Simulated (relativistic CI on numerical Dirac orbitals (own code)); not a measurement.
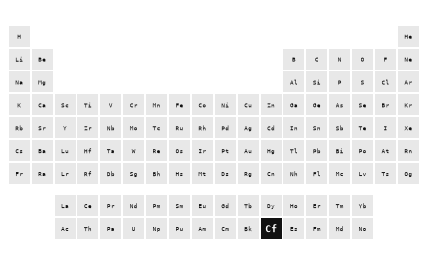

*The place of californium in the periodic table.*

Relativistic CI calculation for Cf

Cf. Level asked for: Dirac-Coulomb-Breit CI, KLI orbitals optimised for each configuration, model QED (radiative potential, 1s self-energy scaled to tabulated hydrogen-like ionisation energies), numerical settings as typed (relativistic CI on numerical Dirac orbitals, in-house).

**Input file**
```
atom Cf  Z=98  charge=0  electrons=98
nucleus A=251  rms_radius_fm=5.8435
hamiltonian dirac-coulomb  breit=on  qed=on  c_scale=1
orbitals kli  potential=per-configuration
slater_scale 1
correlation none
mixing on
grid step=0.0125 r_max=323.6
scf mixing=0.4 start=green max_iterations=6 tolerance=2e-08 node_fill=0.05
configurations
  [Rn] 5f10 7s2
  [Rn] 5f11 7s
end
```

Hardware: 1 CPU thread, shared host.

The run was one of a batch that the task file lists, launched with:
```bash
python <driver script> task.json out
```

The program writes its results to a structured record and prints no log; tables and figures of this report are taken from that record.

**What the run reported**

| quantity | value |
| --- | --- |
| outcome | not converged |

**Diagnosis**

The input is odd on purpose: iterations. The run did not meet its convergence test, so its last values are not results. Caveats: SCF of 1s2 2s2 2p6 3s2 3p6 3d10 4s2 4p6 4d10 4f14 5s2 5p6 5d10 5f10 6s2 6p6 7s2 did not converge.
